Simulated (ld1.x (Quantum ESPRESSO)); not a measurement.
Pseudopotential generation, with input and output: Ta

Tantalum (Ta, Z = 73), core [Xe] 4f14, reference valence 5d3 6s1.75 6p0.25, valence charge 5. Computed at this level: PAW potential, PBE, scalar-relativistic, made with ld1.x (Quantum ESPRESSO) 7.5.

Key numbers:

- outcome: generated, but the overlap operator is not positive, so unusable
- configuration tests: test run stopped at test 1 of 7 (negative rho)
- lowest eigenvalue of the overlap operator S in a Bessel basis (separate test): -0.63 (s channel); it is negative, so in a basis up to 400 Ry S is not positive definite
- density cutoff estimated by the generator: 132 Ry
- range over which the phases arctan(r u′/u) at the test radius agree within 0.05 rad (a looser test near the poles than one of phase shifts): s: over the whole range computed; p: up to about 2.7 Ry; d: up to about 2.4 Ry
- hardware: 1 CPU thread, shared host
- wall time: 1.5 s

Notes:

The s channel couldn't be tested for ghost states or cutoffs, since the overlap operator isn't positive definite there.

Input file:
```
 &input
   title='Ta', zed=73., rel=1, dft='PBE', iswitch=3,
   config='[Xe] 4f14 5d3 6s1.75 6p0.25',
   nld=3, rlderiv=4.70, eminld=-2.0, emaxld=5.0, deld=0.02
 /
 &inputp
   pseudotype=3, lpaw=.true., tm=.true., lloc=-2, rcloc=4.30,
   nlcc=.false.,
   which_augfun='PSQ', rmatch_augfun=1.70,
   file_pseudopw='Ta.UPF', file_wfcaegen='ae.wfc', file_wfcncgen='nc.wfc', file_beta='beta', file_chi='chi', file_wfcusgen='us.wfc'
 /
6
6S  1  0   1.75   0.00  2.60  2.85  0.0
6S  1  0   0.00   2.95  2.60  2.85  0.0
6P  2  1   0.25   0.00  3.30  4.35  0.0
6P  2  1   0.00   1.00  3.30  4.35  0.0
5D  3  2   3.00   0.00  2.05  2.80  0.0
5D  3  2   0.00   1.15  2.05  2.80  0.0
 &test
   configts(1)='5d3 6s1.75 6p0.25'
 /
```

Input of the test run:
```
 &input
   title='Ta', zed=73., rel=1, dft='PBE', iswitch=2,
   config='[Xe] 4f14 5d3 6s1.75 6p0.25'
 /
 &test
   file_pseudo='Ta.UPF', nconf=8,
   configts(1)='5d3 6s1.75 6p0.25',
   configts(2)='5d3 6s2 6p0',
   configts(3)='5d3 6s1 6p0',
   configts(4)='5d3 6s0 6p0',
   configts(5)='5d3 6s0 6p2',
   configts(6)='5d1 6s0 6p0',
   configts(7)='5d3 6s0 6p1',
   configts(8)='5d2 6s2 6p0'
 /
```

Command:
```bash
ld1.x < Ta.in > Ta.out
```

Log:
```
     Program LD1 v.7.5
     --------------------------- All-electron run ----------------------------

     Ta
     scalar relativistic calculation

     atomic number is 73.00
     dft =PBE   lsd =0 sic =0 latt =0  beta=0.20 tr2=1.0E-14
     Exchange-correlation= PBE
                           (   1   4   3   4   0   0   0)
     mesh =1273 r(mesh) = 100.43799 a.u. xmin = -7.00 dx = 0.01250
     1 Ry =  13.60569312 eV, c = 137.03599908

     n l     nl                  e(Ry)          e(Ha)          e(eV)
     1 0     1S 1( 2.00)     -4951.7900     -2475.8950    -67372.5351
     2 0     2S 1( 2.00)      -850.7842      -425.3921    -11575.5086
     2 1     2P 1( 6.00)      -745.5058      -372.7529    -10143.1226
     3 0     3S 1( 2.00)      -194.9231       -97.4616     -2652.0643
     3 1     3P 1( 6.00)      -163.6155       -81.8078     -2226.1025
     4 0     4S 1( 2.00)       -39.7651       -19.8826      -541.0321
     4 1     4P 1( 6.00)       -29.4972       -14.7486      -401.3300
     3 2     3D 1(10.00)      -127.1100       -63.5550     -1729.4200
     5 0     5S 1( 2.00)        -5.3948        -2.6974       -73.3998
     5 1     5P 1( 6.00)        -2.9250        -1.4625       -39.7971
     4 2     4D 1(10.00)       -16.3601        -8.1800      -222.5902
     4 3     4F 1(14.00)        -1.8449        -0.9224       -25.1008
     5 2     5D 1( 3.00)        -0.2891        -0.1446        -3.9337
     6 0     6S 1( 1.75)        -0.4191        -0.2096        -5.7022
     6 1     6P 1( 0.25)        -0.1168        -0.0584        -1.5893

     final scf error:  6.7E-15 reached in  25 iterations

     Etot =  -31209.052673 Ry,  -15604.526336 Ha, -424620.793323 eV

     Ekin =   34296.215679 Ry,   17148.107839 Ha,  466623.785806 eV
     Encl =  -77081.690352 Ry,  -38540.845176 Ha,-1048749.824335 eV
     Eh   =   12206.572544 Ry,    6103.286272 Ha,  166078.880117 eV
     Exc  =    -630.150543 Ry,    -315.075272 Ha,   -8573.634911 eV

     normalization and overlap integrals

     s(1S/1S) =  1.000000  <r> =   0.0187  <r2> =    0.0005  r(max) =   0.0116
     s(2S/2S) =  1.000000  <r> =   0.0789  <r2> =    0.0074  r(max) =   0.0670
     s(2P/2P) =  1.000000  <r> =   0.0706  <r2> =    0.0061  r(max) =   0.0549
     s(3S/3S) =  1.000000  <r> =   0.2048  <r2> =    0.0479  r(max) =   0.1891
     s(3P/3P) =  1.000000  <r> =   0.2049  <r2> =    0.0487  r(max) =   0.1868
     s(4S/4S) =  1.000000  <r> =   0.4587  <r2> =    0.2376  r(max) =   0.4262
     s(4P/4P) =  1.000000  <r> =   0.4877  <r2> =    0.2706  r(max) =   0.4480
     s(3D/3D) =  1.000000  <r> =   0.1856  <r2> =    0.0404  r(max) =   0.1529
     s(5S/5S) =  1.000000  <r> =   1.1001  <r2> =    1.3610  r(max) =   0.9847
     s(5P/5P) =  1.000000  <r> =   1.2938  <r2> =    1.9020  r(max) =   1.1298
     s(4D/4D) =  1.000000  <r> =   0.5231  <r2> =    0.3173  r(max) =   0.4593
     s(4F/4F) =  1.000000  <r> =   0.6394  <r2> =    0.5210  r(max) =   0.4424
     s(5D/5D) =  1.000000  <r> =   2.2372  <r2> =    6.1861  r(max) =   1.5833
     s(6S/6S) =  1.000000  <r> =   3.2806  <r2> =   12.2871  r(max) =   2.7443
     s(6P/6P) =  1.000000  <r> =   4.9235  <r2> =   28.4503  r(max) =   3.8460

     ------------------------ End of All-electron run ------------------------

     --------------------- Generating PAW atomic setup --------------------

      Generating local potential from pseudized AE potential:
      Matching radius rcloc =   4.3000
      Enforcing V''(0)=0 (lloc=-2)

      Local pseudo, rcloc= 4.304 Estimated cut-off energy=     1.70 Ry

      Computing core charge for PAW:

       r > 1.75 : true rho core
       r < 1.75 : rho core = a sin(br)/r    a=   4.29  b=   1.53

      Integrated core pseudo-charge :   6.36
      Wfc-us  6S rcutus= 2.885  Estimated cut-off energy=     5.43 Ry
      Wfc-us  6S rcutus= 2.885  Estimated cut-off energy=    12.25 Ry
      Wfc-us  6P rcutus= 4.304  Estimated cut-off energy=     4.12 Ry
      Wfc-us  6P rcutus= 4.304  Estimated cut-off energy=     8.06 Ry
      Wfc-us  5D rcutus= 2.814  Estimated cut-off energy=    14.68 Ry
      Wfc-us  5D rcutus= 2.814  Estimated cut-off energy=    26.95 Ry

     Required augmentation: PSQ   radius:    1.700000

     Q pseudized with Bessel functions
     Expected ecutrho=     131.8724 due to l1=  2   l2=  2

     Estimated PAW energy = -635.373783 Ryd

     The PAW screened D coefficients
     0.08120     0.11021     0.00000     0.00000     0.00000     0.00000
     0.11021     0.15026     0.00000     0.00000     0.00000     0.00000
     0.00000     0.00000     0.03677     0.02001     0.00000     0.00000
     0.00000     0.00000     0.02001     0.00576     0.00000     0.00000
     0.00000     0.00000     0.00000     0.00000    -1.17007    -1.22588
     0.00000     0.00000     0.00000     0.00000    -1.22588    -3.61366

     The PAW descreened D coefficients (US)
     0.11939     0.24852     0.00000     0.00000     0.00000     0.00000
     0.24852     0.41736     0.00000     0.00000     0.00000     0.00000
     0.00000     0.00000     0.08326     0.00581     0.00000     0.00000
     0.00000     0.00000     0.00581    -0.01911     0.00000     0.00000
     0.00000     0.00000     0.00000     0.00000    -0.47642    -0.92276
     0.00000     0.00000     0.00000     0.00000    -0.92276    -3.68562

     ------------------- End of pseudopotential generation -------------------

     --------------------------- All-electron run ----------------------------

     Ta
     scalar relativistic calculation

     atomic number is 73.00
     dft = SLA  PW   PBX  PBC   lsd =0 sic =0 latt =0  beta=0.20 tr2=1.0E-14
     Exchange-correlation=  SLA  PW   PBX  PBC
                           (   1   4   3   4   0   0   0)
     mesh =1273 r(mesh) = 100.43799 a.u. xmin = -7.00 dx = 0.01250
     1 Ry =  13.60569312 eV, c = 137.03599908

     n l     nl                  e(Ry)          e(Ha)          e(eV)
     1 0     1S 1( 2.00)     -4951.7900     -2475.8950    -67372.5351
     2 0     2S 1( 2.00)      -850.7842      -425.3921    -11575.5086
     2 1     2P 1( 6.00)      -745.5058      -372.7529    -10143.1226
     3 0     3S 1( 2.00)      -194.9231       -97.4616     -2652.0643
     3 1     3P 1( 6.00)      -163.6155       -81.8078     -2226.1025
     4 0     4S 1( 2.00)       -39.7651       -19.8826      -541.0321
     4 1     4P 1( 6.00)       -29.4972       -14.7486      -401.3300
     3 2     3D 1(10.00)      -127.1100       -63.5550     -1729.4200
     5 0     5S 1( 2.00)        -5.3948        -2.6974       -73.3998
     5 1     5P 1( 6.00)        -2.9250        -1.4625       -39.7971
     4 2     4D 1(10.00)       -16.3601        -8.1800      -222.5902
     4 3     4F 1(14.00)        -1.8449        -0.9224       -25.1008
     5 2     5D 1( 3.00)        -0.2891        -0.1446        -3.9337
     6 0     6S 1( 1.75)        -0.4191        -0.2096        -5.7022
     6 1     6P 1( 0.25)        -0.1168        -0.0584        -1.5893

     final scf error:  6.7E-15 reached in  25 iterations

     Etot =  -31209.052673 Ry,  -15604.526336 Ha, -424620.793323 eV

     Ekin =   34296.215679 Ry,   17148.107839 Ha,  466623.785806 eV
     Encl =  -77081.690352 Ry,  -38540.845176 Ha,-1048749.824335 eV
     Eh   =   12206.572544 Ry,    6103.286272 Ha,  166078.880117 eV
     Exc  =    -630.150543 Ry,    -315.075272 Ha,   -8573.634911 eV

     normalization and overlap integrals

     s(1S/1S) =  1.000000  <r> =   0.0187  <r2> =    0.0005  r(max) =   0.0116
     s(2S/2S) =  1.000000  <r> =   0.0789  <r2> =    0.0074  r(max) =   0.0670
     s(2P/2P) =  1.000000  <r> =   0.0706  <r2> =    0.0061  r(max) =   0.0549
     s(3S/3S) =  1.000000  <r> =   0.2048  <r2> =    0.0479  r(max) =   0.1891
     s(3P/3P) =  1.000000  <r> =   0.2049  <r2> =    0.0487  r(max) =   0.1868
     s(4S/4S) =  1.000000  <r> =   0.4587  <r2> =    0.2376  r(max) =   0.4262
     s(4P/4P) =  1.000000  <r> =   0.4877  <r2> =    0.2706  r(max) =   0.4480
     s(3D/3D) =  1.000000  <r> =   0.1856  <r2> =    0.0404  r(max) =   0.1529
     s(5S/5S) =  1.000000  <r> =   1.1001  <r2> =    1.3610  r(max) =   0.9847
     s(5P/5P) =  1.000000  <r> =   1.2938  <r2> =    1.9020  r(max) =   1.1298
     s(4D/4D) =  1.000000  <r> =   0.5231  <r2> =    0.3173  r(max) =   0.4593
     s(4F/4F) =  1.000000  <r> =   0.6394  <r2> =    0.5210  r(max) =   0.4424
     s(5D/5D) =  1.000000  <r> =   2.2372  <r2> =    6.1861  r(max) =   1.5833
     s(6S/6S) =  1.000000  <r> =   3.2806  <r2> =   12.2871  r(max) =   2.7443
     s(6P/6P) =  1.000000  <r> =   4.9235  <r2> =   28.4503  r(max) =   3.8460

     ------------------------ End of All-electron run ------------------------

     Computing logarithmic derivative in   4.72709
     Computing logarithmic derivative in   4.72709
     Computing the partial wave expansion
     R is outside the sphere for l=    0 j= 0.00
     R is outside the sphere for l=    0 j= 0.00
     R is outside the sphere for l=    1 j= 0.00
     R is outside the sphere for l=    1 j= 0.00
     R is outside the sphere for l=    2 j= 0.00
     R is outside the sphere for l=    2 j= 0.00

     ---------------------- Testing the pseudopotential ----------------------

     Ta
     scalar relativistic calculation

     atomic number is 73.00   valence charge is  5.00
     dft = SLA  PW   PBX  PBC   lsd =0 sic =0 latt =0  beta=0.20 tr2=1.0E-14
     mesh =1273 r(mesh) = 100.43799 xmin = -7.00 dx = 0.01250

     n l     nl             e AE (Ry)        e PS (Ry)    De AE-PS (Ry)
     3 2     5D   1( 3.00)       -0.28912       -0.28912       -0.00000
     1 0     6S   1( 1.75)       -0.41911       -0.41911        0.00000
     2 1     6P   1( 0.25)       -0.11681       -0.11681        0.00000

     eps = 7.4E-15  iter =  7

     Etot =  -31209.052673 Ry,  -15604.526336 Ha, -424620.793323 eV
     Etotps =  -635.373784 Ry,    -317.686892 Ha,   -8644.700722 eV

     Ekin =      29.866953 Ry,      14.933477 Ha,     406.360603 eV
     Encl =     -43.489304 Ry,     -21.744652 Ha,    -591.702124 eV
     Ehrt =       8.399108 Ry,       4.199554 Ha,     114.275693 eV
     Ecxc =    -630.150542 Ry,    -315.075271 Ha,   -8573.634894 eV

     ---------------------- End of pseudopotential test ----------------------
```

Output of the test run (extracts):
```
     ---------------------- Testing the pseudopotential ----------------------

     Ta
     scalar relativistic calculation

     atomic number is 73.00   valence charge is  5.00
     dft =SLA  PW   PBX  PBC   lsd =0 sic =0 latt =0  beta=0.20 tr2=1.0E-14
     mesh =1273 r(mesh) = 100.43799 xmin = -7.00 dx = 0.01250

     n l     nl             e AE (Ry)        e PS (Ry)    De AE-PS (Ry)
     3 2     5D   1( 3.00)       -0.28912       -0.28912       -0.00000
     1 0     6S   1( 1.75)       -0.41911       -0.41911        0.00000
     2 1     6P   1( 0.25)       -0.11681       -0.11681        0.00000

     eps = 7.4E-15  iter =  7

     Etot =  -31209.052673 Ry,  -15604.526336 Ha, -424620.793323 eV
     Etotps =  -635.373784 Ry,    -317.686892 Ha,   -8644.700722 eV

     Ekin =      29.866953 Ry,      14.933477 Ha,     406.360603 eV
     Encl =     -43.489304 Ry,     -21.744652 Ha,    -591.702124 eV
     Ehrt =       8.399108 Ry,       4.199554 Ha,     114.275693 eV
     Ecxc =    -630.150542 Ry,    -315.075271 Ha,   -8573.634894 eV

     ---------------------- End of pseudopotential test ----------------------
```

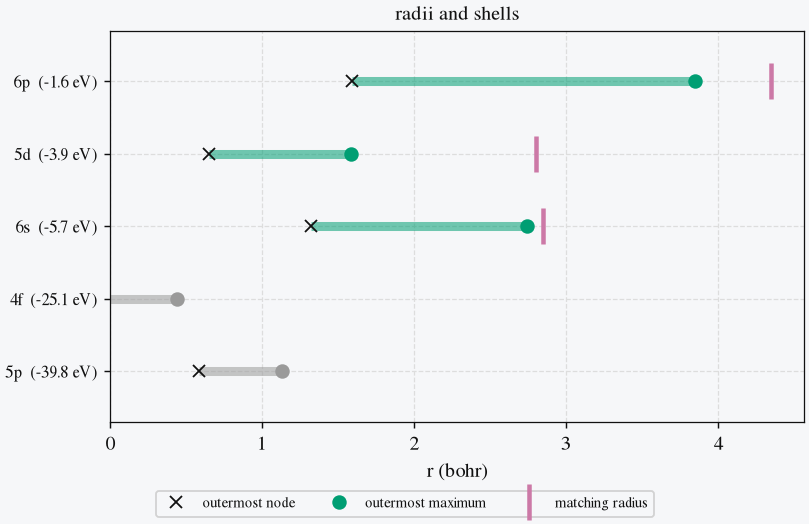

Fig. 1: Outer shells of the all-electron reference atom: each bar runs from the outermost node (or the nucleus) to the outermost maximum of u(r); the tick is the radius chosen for the pseudo-wave. Shells without a tick have no pseudo-wave of their own. Levels, nodes and maxima are from ld1.x, scalar-relativistic.

- Radii against the shells: 6s: 2.85 bohr, outside the maximum; 5d: 2.80 bohr, outside the maximum; 6p: 4.35 bohr, outside the maximum. The s channel couldn't be tested for ghost states or cutoffs, since the overlap operator isn't positive definite there.

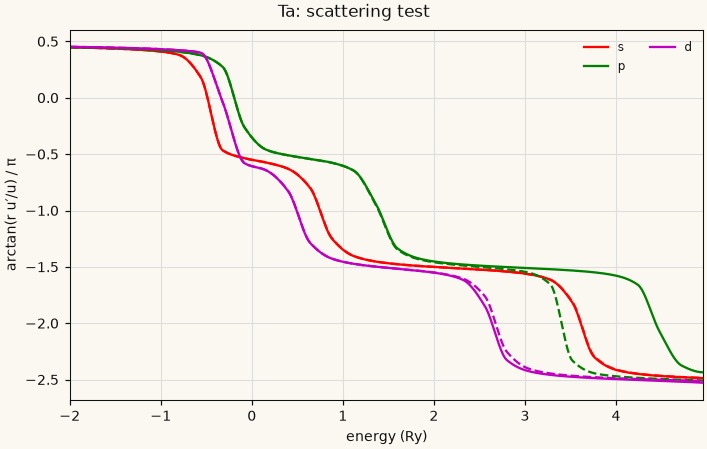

Fig. 2: Unwrapped phase arctan(r u′/u) in units of π against energy, all-electron (solid) and pseudo (dashed); the pseudo phase is matched to the all-electron one at the reference energy. Here u = r R(r).

- Poles, where the radial function vanishes at the test radius: s: all-electron at -0.2 and 2.0 Ry, pseudo at -0.2 and 2.0 Ry; p: all-electron at 0.3 and 2.8 Ry, pseudo at 0.3, 2.5 and 4.7 Ry; d: all-electron at -0.2, 1.4 and 4.1 Ry, pseudo at -0.2, 1.4 and 4.4 Ry.
- Range over which the phases agree within 0.05 rad: s: over the whole range drawn; p: up to about 2.7 Ry; d: up to about 2.4 Ry. The potential isn't sound: its overlap operator has a negative eigenvalue, -0.63.

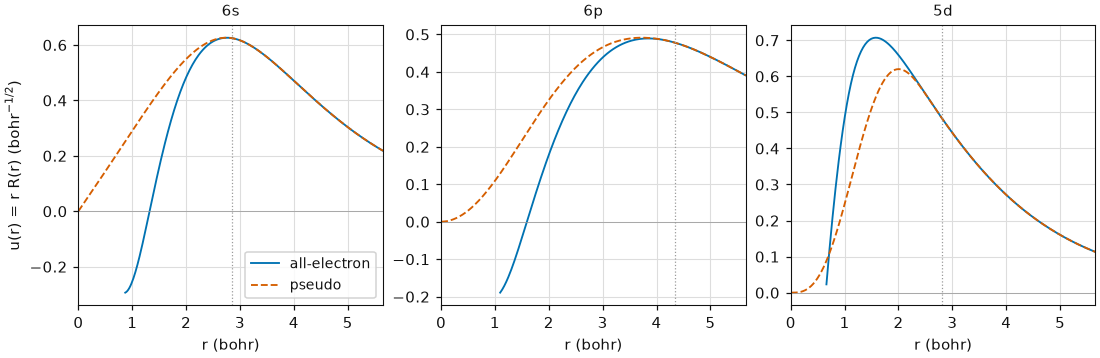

Fig. 3: Pseudo-waves (dashed) against the all-electron radial functions (solid). Dotted lines mark the matching radii. The innermost oscillations of some all-electron curves aren't drawn. Pseudo-waves: 6s has no node; 6p has no node; 5d has no node.
